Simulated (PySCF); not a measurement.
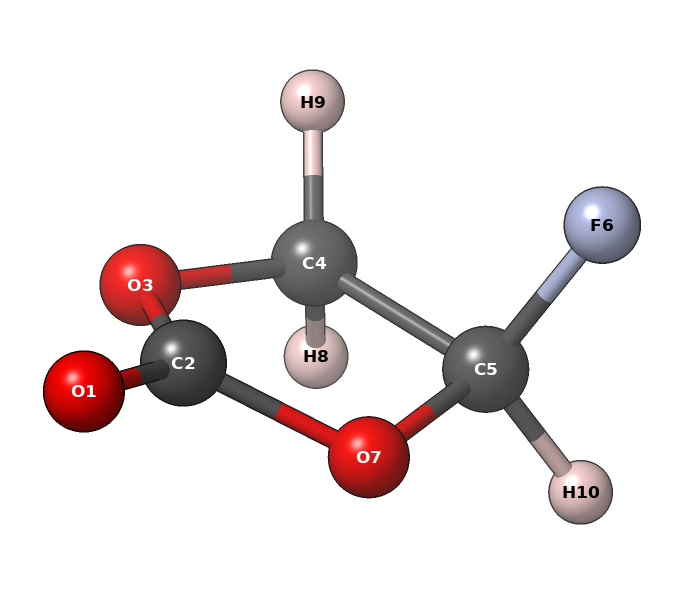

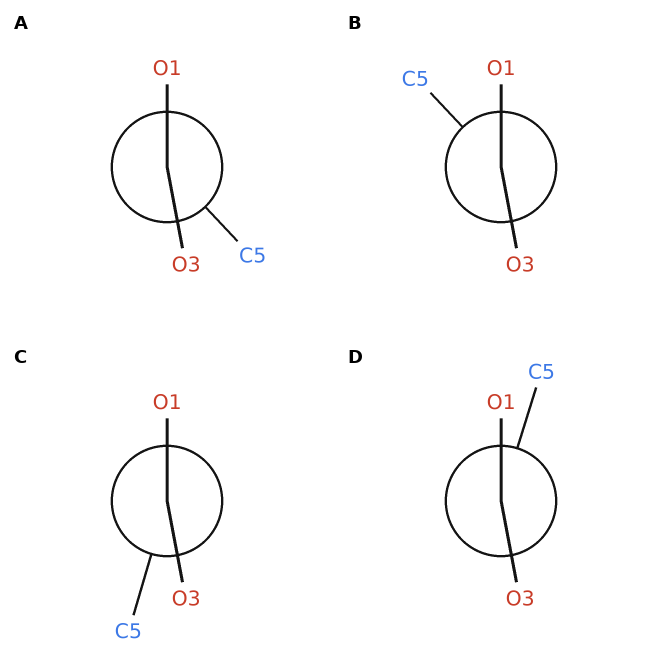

Distant atoms are faded towards the background colour. Bonds that would overlap in a projection are set slightly apart. Geometry: a distorted geometry made from a computed GFN2-xTB structure, not a minimum.

Which Newman projection shows the view along C2–O7, with C2 in front?

Answer. C. The torsion angle O3–C2–O7–C5 is 27°, synperiplanar.

Run time: the PBE0/pcSseg-1 NMR shielding run behind this (10 atoms in its input) took 11 s (wall time) on one thread (processor not recorded).
